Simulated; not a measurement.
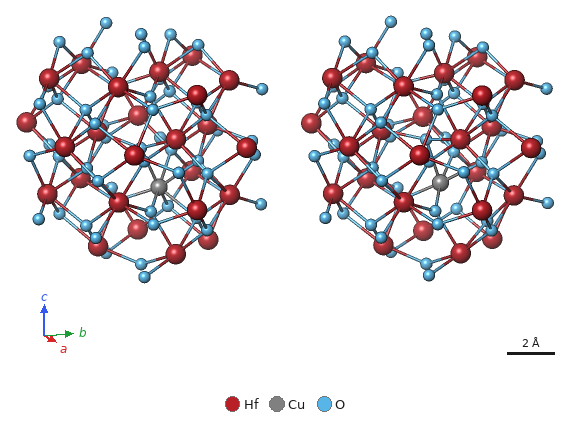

Two geometries of a defect cell of composition Hf$_{31}$CuO$_{64}$ (cell charge −2), drawn at one scale. One is the start of a relaxation, the other its converged end. Style: ball-and-stick. Shown: the atoms within 5.8 Å of the atom that moves most (axes of the cell of the calculation (origin shifted)), slightly off an axis.

All numbers below come from an electronic-structure code, DFT, PBEsol, PAW, plane waves. Settings: plane-wave cutoff 420 eV; k-point mesh 1 × 1 × 1; mesh shifted by (0.25, 0.25, 0.25); collinear spin; atoms relaxed in a fixed cell; force threshold 0.03 eV/Å; at most 80 steps.

Q: Which one is relaxed?

A: The right one is the relaxed one. The atom that moves furthest is an O atom (0.38 Å along +c). Largest moves by element: O 0.38 Å, Cu 0.29 Å, Hf 0.10 Å. The lattice vectors keep their values. Near-neighbour distances that change, for instance: Cu–O 2.106 → 2.597 Å, Cu–O 2.211 → 2.689 Å, Hf–O 2.303 → 2.100 Å, Hf–O 2.266 → 2.074 Å. Among the angles between lasting bonds that change: O–Cu–O 159.3° → 174.4°, O–Cu–O 82.5° → 95.3°, O–Cu–O 90.2° → 102.4°. Over 5 geometry steps the energy falls by 2.201 eV per cell of the calculation. Largest force component: 2.2 eV/Å at the start, 0.026 eV/Å at the end.

Limits of the set-up: the cell is charged, on a uniform background, and energies carry no finite-size correction.

The PBEsol relaxation behind this (96 atoms in its input) took 19 s of wall time on one NVIDIA GB300 GPU, with 8 threads of Arm Neoverse V2. The command was `dft run in.yaml --threads 8 --pin off --max-ram 118750MiB --runs-dir r --events-out ev --progress --plain --backend cuda --devices 0,`. The host was shared, and the program was a development build.
